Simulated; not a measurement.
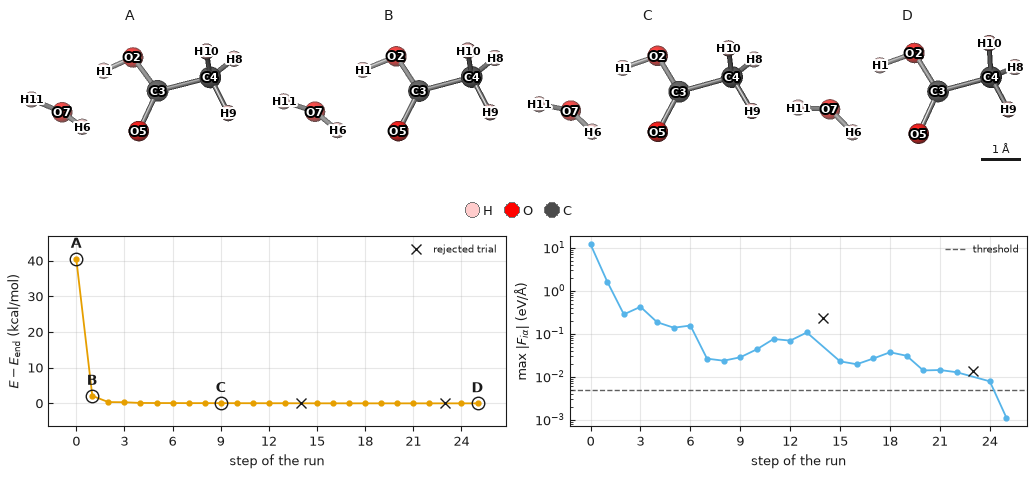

Frames of a relaxation of C₂H₆O₃ (started from a transition state, displaced along its imaginary mode), marked on the history of the run. A ball-and-stick model, seen at a tilt.

All numbers below come from RKS PBE0-D4/def2-TZVP.

Input file:
```yaml
crystal:
  periodic: [false, false, false]
  atoms:
    - {symbol: H, position_ang: [-0.050617, 0.754186, -1.273400]}
    - {symbol: O, position_ang: [-0.035244, -0.093535, -1.137717]}
    - {symbol: C, position_ang: [-0.083028, -0.288716, 0.183000]}
    - {symbol: C, position_ang: [-0.069566, -1.688596, 0.705722]}
    - {symbol: O, position_ang: [-0.122287, 0.614565, 0.973658]}
    - {symbol: H, position_ang: [-0.092936, 1.896929, -0.082685]}
    - {symbol: O, position_ang: [-0.111597, 2.209499, -0.847580]}
    - {symbol: H, position_ang: [-0.666816, -2.369574, 0.108610]}
    - {symbol: H, position_ang: [-0.428345, -1.653478, 1.737970]}
    - {symbol: H, position_ang: [0.961440, -2.046932, 0.720768]}
    - {symbol: H, position_ang: [0.698996, 2.665553, -1.088346]}
basis:
  gaussian: {orbitals: def2-TZVP}
hamiltonian: {xc: pbe0, dispersion: d4}
relax: {f_tol: 0.005, max_steps: 200}
```

Launched with:
```bash
dft run in.yaml --threads 4 --pin off --events-out ev --progress --plain --max-ram 9574MiB
```

Question: Describe the path.

Answer: The atom that moves furthest after the best rigid fit is H11 (0.35 Å). By element the largest moves are H 0.35 Å, O 0.29 Å, C 0.11 Å. Some distances before and after: H6–O7 0.827 → 0.976 Å, H1–O2 0.859 → 0.991 Å, C3–O5 1.201 → 1.214 Å, O2–C3 1.336 → 1.325 Å. Bond angles that change, for instance: H6–O7–H11 113.1° → 106.7°, O2–C3–C4 118.8° → 112.7°, C4–C3–O5 118.3° → 123.8°. Among other motions, groups turn about C3–C4 by about 25°. The energy falls by 40.5 kcal/mol in 23 accepted moves (25 points after the start). The largest force component goes from 12 to 0.0011 eV/Å. The line search rejected the trial steps at points 14, 23 of the run, counted from 0. The run took 24 s on 4 threads of AMD EPYC 9R45 96-Core, with other jobs on the host. From step 0 to 1: H11 moves most (0.19 Å), energy −38.4 kcal/mol. From step 1 to 9: H6 moves most (0.13 Å), energy −2.04 kcal/mol. From step 9 to 25: H atoms move most (0.21 Å), energy −0.05 kcal/mol.

| step | E − E(0), kcal/mol | largest force component, eV/Å | note |
| --- | --- | --- | --- |
| 0 | 0.00 | 11.8779 |  |
| 1 | -38.44 | 1.6200 |  |
| 2 | -40.18 | 0.2802 |  |
| 3 | -40.22 | 0.4195 |  |
| 4 | -40.42 | 0.1841 |  |
| 5 | -40.44 | 0.1370 |  |
| 6 | -40.45 | 0.1539 |  |
| 7 | -40.47 | 0.0261 |  |
| 8 | -40.47 | 0.0234 |  |
| 9 | -40.48 | 0.0281 |  |
| 10 | -40.48 | 0.0432 |  |
| 11 | -40.49 | 0.0749 |  |
| 12 | -40.50 | 0.0686 |  |
| 13 | -40.50 | 0.1061 |  |
| 14 | -40.48 | 0.2255 | rejected |
| 15 | -40.52 | 0.0226 |  |
| 16 | -40.52 | 0.0194 |  |
| 17 | -40.53 | 0.0264 |  |
| 18 | -40.53 | 0.0367 |  |
| 19 | -40.53 | 0.0304 |  |
| 20 | -40.53 | 0.0139 |  |
| 21 | -40.53 | 0.0142 |  |
| 22 | -40.53 | 0.0126 |  |
| 23 | -40.53 | 0.0135 | rejected |
| 24 | -40.53 | 0.0077 |  |
| 25 | -40.53 | 0.0011 |  |
